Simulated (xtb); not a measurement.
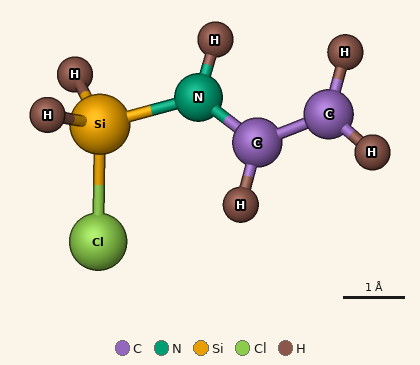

*The input geometry (ball-and-stick view, seen at a tilt).*

## Run report: C₂H₆ClNSi, frequency calculation (part 1 of 2)

The run: frequency calculation of C₂H₆ClNSi. Method and program: GFN2-xTB (xtb 6.7.1).

The geometry was optimised with GFN2-xTB.

## The program's output
```
* xtb version 6.7.1
   ID    Z sym.   atoms
    1    6 C      1, 2
    2    7 N      3
    3   14 Si     4
    4   17 Cl     5
    5    1 H      6-11

           -------------------------------------------------
          |                Calculation Setup                |
           -------------------------------------------------

          program call               : xtb input.xyz -I detailed.inp --hess
          coordinate file            : input.xyz
          omp threads                :                     1

           -------------------------------------------------
          |                 G F N 2 - x T B                 |
           -------------------------------------------------

      * Hamiltonian:
        H0-scaling (s, p, d)           1.850000    2.230000    2.230000
        zeta-weighting                 0.500000
      * Dispersion:
        s8                             2.700000
        a1                             0.520000
        a2                             5.000000
        s9                             5.000000
      * Repulsion:
        kExp                           1.500000    1.000000
        rExp                           1.000000
      * Coulomb:
        alpha                          2.000000
        third order                    shell-resolved
        anisotropic                    true
        a3                             3.000000
        a5                             4.000000
        cn-shift                       1.200000
        cn-exp                         4.000000
        max-rad                        5.000000

          ...................................................
          :                      SETUP                      :
          :.................................................:
          :  # basis functions                  38          :
          :  # atomic orbitals                  36          :
          :  # shells                           18          :
          :  # electrons                        30          :
          :  max. iterations                   250          :
          :  Hamiltonian                  GFN2-xTB          :
          :  restarted?                      false          :
          :  GBSA solvation                  false          :
          :  PC potential                    false          :
          :  electronic temp.          300.0000000     K    :
          :  accuracy                    1.0000000          :
          :  -> integral cutoff          0.2500000E+02      :
          :  -> integral neglect         0.1000000E-07      :
          :  -> SCF convergence          0.1000000E-05 Eh   :
          :  -> wf. convergence          0.1000000E-03 e    :
          :  Broyden damping             0.4000000          :
          :  net charge                          0          :
          :  unpaired electrons                  0          :
          ...................................................

 iter      E             dE          RMSdq      gap      omega  full diag
   1    -16.6857466 -0.166857E+02  0.590E+00    4.49       0.0  T
   2    -16.7575064 -0.717598E-01  0.347E+00    4.24       1.0  T
   3    -16.7624893 -0.498286E-02  0.230E+00    4.72       1.0  T
   4    -16.7707015 -0.821222E-02  0.122E+00    4.50       1.0  T
   5    -16.7732328 -0.253131E-02  0.407E-01    4.50       1.0  T
   6    -16.7735447 -0.311901E-03  0.271E-01    4.54       1.0  T
   7    -16.7737782 -0.233471E-03  0.888E-02    4.51       1.0  T
   8    -16.7737812 -0.302345E-05  0.574E-02    4.51       1.0  T
   9    -16.7737863 -0.513908E-05  0.287E-02    4.51       1.0  T
  10    -16.7737876 -0.129525E-05  0.241E-02    4.51       1.3  T
  11    -16.7737904 -0.274988E-05  0.815E-03    4.51       3.7  T
  12    -16.7737906 -0.278313E-06  0.226E-03    4.51      13.4  T
  13    -16.7737906 -0.363877E-08  0.123E-03    4.51      24.6  T
  14    -16.7737906 -0.668782E-08  0.559E-04    4.51      53.9  T
  15    -16.7737906 -0.635247E-09  0.268E-04    4.51     112.6  T

   *** convergence criteria satisfied after 15 iterations ***

         #    Occupation            Energy/Eh            Energy/eV
      -------------------------------------------------------------
         1        2.0000           -1.0530900             -28.6560
       ...           ...                  ...                  ...
         9        2.0000           -0.4589129             -12.4877
        10        2.0000           -0.4544783             -12.3670
        11        2.0000           -0.4500967             -12.2478
        12        2.0000           -0.4431293             -12.0582
        13        2.0000           -0.4300818             -11.7031
        14        2.0000           -0.4248400             -11.5605
        15        2.0000           -0.3669436              -9.9850 (HOMO)
        16                         -0.2012315              -5.4758 (LUMO)
        17                         -0.1874836              -5.1017
        18                         -0.1764996              -4.8028
        19                         -0.1387663              -3.7760
        20                         -0.0462995              -1.2599
       ...                                ...                  ...
        36                          0.7587487              20.6466
      -------------------------------------------------------------
                  HL-Gap            0.1657120 Eh            4.5093 eV
             Fermi-level           -0.2840876 Eh           -7.7304 eV

 SCC (total)                   0 d,  0 h,  0 min,  0.034 sec
 SCC setup                      ...        0 min,  0.000 sec (  0.431%)
 Dispersion                     ...        0 min,  0.000 sec (  0.230%)
 classical contributions        ...        0 min,  0.000 sec (  0.484%)
 integral evaluation            ...        0 min,  0.003 sec (  8.135%)
 iterations                     ...        0 min,  0.017 sec ( 49.994%)
 molecular gradient             ...        0 min,  0.014 sec ( 40.152%)
 printout                       ...        0 min,  0.000 sec (  0.508%)

         :::::::::::::::::::::::::::::::::::::::::::::::::::::
         ::                     SUMMARY                     ::
         :::::::::::::::::::::::::::::::::::::::::::::::::::::
         :: total energy             -16.587842294313 Eh    ::
         :: gradient norm              0.000027644088 Eh/a0 ::
         :: HOMO-LUMO gap              4.509253432431 eV    ::
         ::.................................................::
         :: SCC energy               -16.773785029584 Eh    ::
         :: -> isotropic ES            0.027152217100 Eh    ::
         :: -> anisotropic ES          0.003789201511 Eh    ::
         :: -> anisotropic XC          0.006331195205 Eh    ::
         :: -> dispersion             -0.007315782404 Eh    ::
         :: repulsion energy           0.185942735271 Eh    ::
         :: add. restraining           0.000000000000 Eh    ::
         :: total charge               0.000000000000 e     ::
         :::::::::::::::::::::::::::::::::::::::::::::::::::::

           -------------------------------------------------
          |                Numerical Hessian                |
           -------------------------------------------------
step length          :   0.00500
SCC accuracy         :   0.30000
Hessian scale factor :   1.00000
frozen atoms in %    :   0.00000    0
RMS gradient         :   0.00003
estimated CPU  time      0.01 min

writing file <hessian>.

 projected vibrational frequencies (cm⁻¹)
eigval :       -0.00    -0.00    -0.00    -0.00     0.00     0.00
eigval :       54.84    94.12   133.38   260.73   437.43   500.33
eigval :      514.14   551.46   590.79   655.71   712.58   788.27
eigval :      818.34   826.30  1000.32  1003.97  1220.78  1260.26
eigval :     1329.95  1421.02  1706.68  2236.48  2300.79  3082.62
eigval :     3104.70  3158.34  3432.88
           -------------------------------------------------
          |                Property Printout                |
           -------------------------------------------------

    * Orbital Energies and Occupations

         #    Occupation            Energy/Eh            Energy/eV
      -------------------------------------------------------------
         1        2.0000           -1.0530893             -28.6560
       ...           ...                  ...                  ...
         3        2.0000           -0.6354728             -17.2921
         4        2.0000           -0.5873448             -15.9825
         5        2.0000           -0.5675621             -15.4442
         6        2.0000           -0.5077759             -13.8173
         7        2.0000           -0.5032733             -13.6948
         8        2.0000           -0.4769639             -12.9788
         9        2.0000           -0.4589121             -12.4876
        10        2.0000           -0.4544774             -12.3670
        11        2.0000           -0.4500961             -12.2477
        12        2.0000           -0.4431298             -12.0582
        13        2.0000           -0.4300813             -11.7031
        14        2.0000           -0.4248392             -11.5605
        15        2.0000           -0.3669439              -9.9851 (HOMO)
        16                         -0.2012299              -5.4757 (LUMO)
        17                         -0.1874806              -5.1016
        18                         -0.1764978              -4.8027
        19                         -0.1387639              -3.7760
        20                         -0.0462969              -1.2598
        21                         -0.0266200              -0.7244
        22                         -0.0067586              -0.1839
        23                          0.0252439               0.6869
        24                          0.0256139               0.6970
        25                          0.0377081               1.0261
        26                          0.0452329               1.2309
       ...                                ...                  ...
        36                          0.7587514              20.6467
      -------------------------------------------------------------
                  HL-Gap            0.1657140 Eh            4.5093 eV
             Fermi-level           -0.2840869 Eh           -7.7304 eV

     #   Z          covCN         q      C6AA      α(0)
     1   6 C        2.839    -0.133    31.384     9.181
     2   6 C        2.847     0.032    27.278     8.560
     3   7 N        2.597    -0.279    27.229     7.750
     4  14 Si       3.494     0.506   100.653    19.427
     5  17 Cl       0.805    -0.242   106.701    15.802
     6   1 H        0.926     0.036     2.503     2.474
     7   1 H        0.926     0.028     2.619     2.531
     8   1 H        0.926     0.033     2.545     2.495
     9   1 H        0.861     0.158     1.350     1.820
    10   1 H        0.920    -0.076     4.800     3.426
    11   1 H        0.918    -0.062     4.413     3.285

 Mol. C6AA /au·bohr⁶  :       2154.616015
 Mol. C8AA /au·bohr⁸  :      71956.188115
 Mol. α(0) /au        :         76.751354

Wiberg/Mayer (AO) data.
largest (>0.10) Wiberg bond orders for each atom

 ---------------------------------------------------------------------------
     #   Z sym  total        # sym  WBO       # sym  WBO       # sym  WBO
```

Time and hardware: the xtb run behind this (11 atoms in its input) took 1 s of wall time on one thread of Intel Xeon at 2.5 GHz (Skylake/Cascade Lake). The command was `xtb input.xyz -I detailed.inp --hess > out.txt`. The host was shared with other jobs, which can slow a run.
